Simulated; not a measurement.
C3H4AuFN2

The calculation's input:

```
crystal:
  periodic: [false, false, false]
  atoms:
    - {symbol: Au, position_ang: [-0.054854, 0.050045, -2.609508]}
    - {symbol: N, position_ang: [-0.064129, 0.062902, -0.606334]}
    - {symbol: C, position_ang: [-0.795173, 0.780989, 0.270096]}
    - {symbol: C, position_ang: [-0.443198, 0.436866, 1.592754]}
    - {symbol: C, position_ang: [0.547465, -0.535195, 1.467247]}
    - {symbol: N, position_ang: [0.741650, -0.726927, 0.136712]}
    - {symbol: H, position_ang: [-1.530370, 1.502008, -0.101900]}
    - {symbol: H, position_ang: [-0.857247, 0.843832, 2.519902]}
    - {symbol: H, position_ang: [1.120378, -1.096564, 2.212535]}
    - {symbol: H, position_ang: [1.386435, -1.360028, -0.339591]}
    - {symbol: F, position_ang: [-0.050965, 0.042062, -4.541913]}
basis:
  gaussian: {orbitals: def2-TZVP, initial_orbitals: start.molden}
hamiltonian: {xc: pbe0, dispersion: d4}
scf: {omitted_lower_state_checks: [starts]}
output: {forces: true, orbitals: {seedname: orbitals}}
```

Run with:

```sh
dft run in.yaml --threads 4 --pin off --events-out ev --progress --plain --max-ram 4787MiB
```

Geometry: PBE-D4/def2-SVP; core potentials replace the inner electrons of Au; not at a stationary point (largest force 0.9 eV/Å).

These are results of RKS PBE0-D4/def2-TZVP, not measurements.

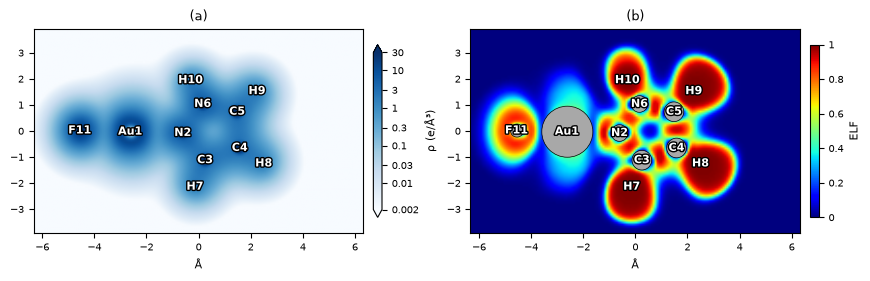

Figure 1. (a) electron density; (b) ELF on the molecular plane. Grey discs cover the atomic cores in the ELF map.

> What does the map show?

The section cuts through Au, N, C, H and F sites.
C–N (1.35 Å): ρ is about 2.5 e/Å³ halfway; the ELF peaks at about 0.90 between the atoms: a covalent bond.
N–N (1.35 Å): ρ is about 2.5 e/Å³ halfway; the ELF peaks at about 0.85 between the atoms; a covalent bond.
C–C (1.39 Å): ρ at the midpoint is about 2.1 e/Å³; the ELF peaks at about 0.95 between the atoms; localised, covalent bonding.
Au–F (1.93 Å): ρ at the midpoint is about 1 e/Å³; the ELF peaks at about 0.85 in the valence shell of F, 0.6 Å from its nucleus, and drops to about 0.20 between the two atoms.
Au–N (2.00 Å): ρ is about 0.91 e/Å³ halfway; the ELF peaks at about 0.90 in the valence shell of N, 0.7 Å from its nucleus, and is about 0.20 at the midpoint.

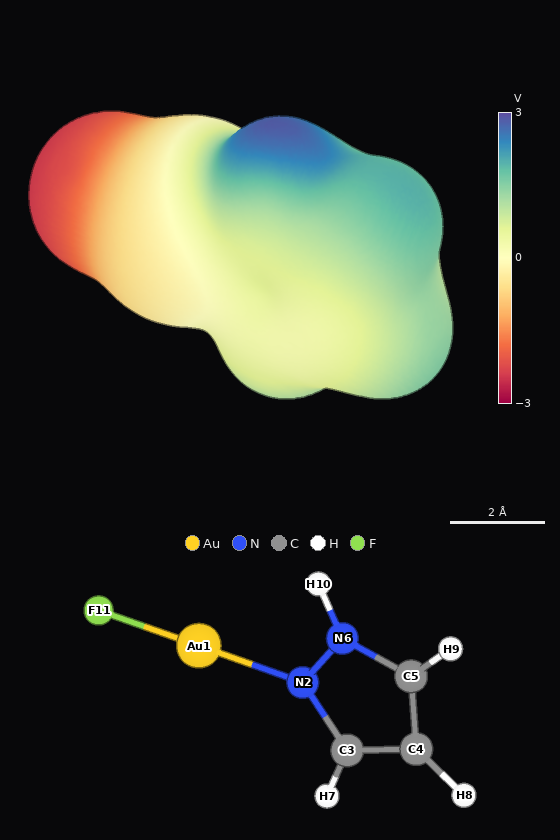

Figure 2. The molecular electrostatic potential painted on the density surface at 0.001 e/bohr³, seen at a tilt; the colour scale runs from red (negative) to blue (positive). The bare structure is drawn below in the same view.

> Which sites attract a positive test charge, and which a negative one?

A positive charge is drawn to the negative regions and a negative charge to the positive ones. The most negative region (about −2.4 V) lies over F11, the most positive (about +2.8 V) over H10.

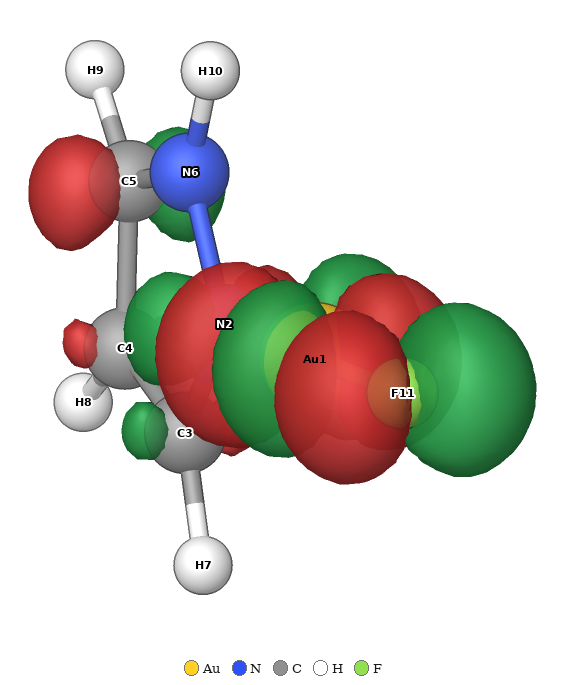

Figure 3. One frontier orbital at ±0.15 Å⁻³ᐟ² (green and red are the two phases), seen at an oblique angle.

> Which orbital is it: HOMO or LUMO?

The HOMO, at −7.13 eV. Its weight (Hirshfeld) is mainly on Au1 (about 45 %) and F11 (about 35 %).

Timing: the PBE0-D4/def2-TZVP single point behind this (11 atoms in its input) needed 9.5 s on 4 threads of Intel Xeon at 2.5 GHz. The host was shared, so the time is rough. The program was a development build.
